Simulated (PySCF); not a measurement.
## Run report: BSi$_{2}$H$_{5}$SO$_{3}$, EPR calculation

System: BSi$_{2}$H$_{5}$SO$_{3}$, multiplicity 3, SMILES OB(O)O[Si]S[SiH3].
Method: UKS BHandHLYP, IGLO-III on B O S Si, pcH-1 on H, non-relativistic, mean-field spin-orbit, GIAO (PySCF 2.14.0).

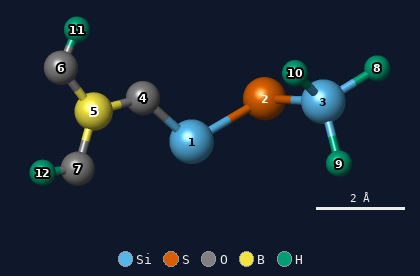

Fig. 1: The structure as given in the input (ball-and-stick view, seen at a tilt; atoms are numbered from 1 in the order of the input). Bond lengths as drawn: B–O 1.36 to 1.37 Å, H–O 0.96 Å, H–Si 1.49 to 1.50 Å, O–Si 1.68 Å and S–Si 2.13 to 2.17 Å.

The input:
```
{"job": {"kind": "epr", "xc": "BHandHLYP"}, "charge": 0, "multiplicity": 3}
Si    -0.285347    -0.856888     1.017555
S     -2.131004     0.057745     1.568633
Si    -3.009329     0.137888    -0.413121
O      0.966432     0.186609     0.613141
B      2.235441    -0.067314     0.162920
O      3.082113     0.962544    -0.114593
O      2.639170    -1.355741    -0.002091
H     -4.306928     0.868682    -0.276892
H     -3.259864    -1.238796    -0.925564
H     -2.106654     0.873893    -1.343866
H      2.668749     1.815635     0.050157
H      3.545776    -1.411846    -0.319334
```

The first line tells a small driver script what to run in PySCF; the rest is the geometry in Å.

Hardware: 1 CPU thread, shared host.

Run as:
```bash
OMP_NUM_THREADS=1 python <driver script> task.json out
```

The program's output:
```
UKS, coarse grid
  cycle   1  E = -1230.68684134  |g| = 7.11e-01
  cycle   2  E = -1230.65910526  |g| = 7.98e-01
  cycle   3  E = -1230.87338673  |g| = 7.24e-02
  cycle   4  E = -1230.87523909  |g| = 4.66e-02
  cycle   5  E = -1230.87618639  |g| = 9.24e-03
  cycle   6  E = -1230.87629879  |g| = 3.19e-03
  cycle   7  E = -1230.87632407  |g| = 1.88e-03
  cycle   8  E = -1230.87633082  |g| = 6.91e-04
UKS, final grid
  cycle   1  E = -1230.87635554  |g| = 5.64e-04
  cycle   2  E = -1230.87635591  |g| = 5.11e-04
  cycle   3  E = -1230.87635607  |g| = 1.76e-04
  cycle   4  E = -1230.87635621  |g| = 9.54e-05
  cycle   5  E = -1230.87635622  |g| = 1.50e-05
  cycle   6  E = -1230.87635622  |g| = 8.91e-06
E = -1230.87635622 Eh   <S^2> = 2.0065 (exact 2.0000)
g shifts (ppm)      1          2          3
  rmc          -178       -178       -178
  gc             42         25         46
  oz_so       -2554        647       1422
  total       -2689        494       1290
hyperfine (MHz)  atom isotope    a_iso     a_fc   dipolar eigenvalues
    0  29Si    -694.87    -696.30    -79.53      2.98     76.55
    1   33S      16.24      16.14    -14.31    -10.79     25.10
    2  29Si     -38.89     -38.91     -3.88      1.27      2.60
    3   17O     -25.66     -25.59    -12.51     -1.41     13.92
    4   11B      -3.07      -3.07     -1.09     -0.46      1.55
    5   17O      -0.87      -0.88     -0.71     -0.01      0.72
    6   17O      -0.17      -0.17     -0.57     -0.02      0.59
    7    1H      22.48      22.48     -1.17     -0.52      1.69
    8    1H       0.10       0.10     -2.10     -0.88      2.98
    9    1H      -0.44      -0.44     -2.01     -0.80      2.81
   10    1H      -0.38      -0.38     -1.33     -0.80      2.12
   11    1H      -0.43      -0.43     -1.12     -0.93      2.05
zero-field splitting (cm-1)  D = -0.1880  E = -0.0441  (spin-spin -0.1745, spin-orbit -0.3246)
```

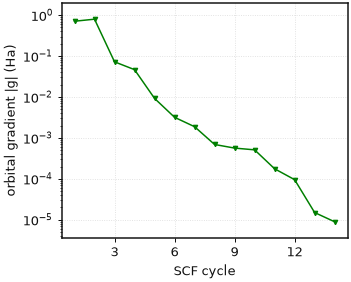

Fig. 2: Convergence of the self-consistent field: orbital gradient |g| against the SCF cycle. All cycles printed in the log are drawn one after another.

Results in brief:

- outcome: converged
- total energy: −1230.876356 hartree
- ⟨S²⟩: 2.006
- isotropic g: 2.0020
- wall time: 2.8 min
- peak memory: 1.1 GiB

Hardware used: one thread of Arm Neoverse V1. The machine was shared with other jobs.
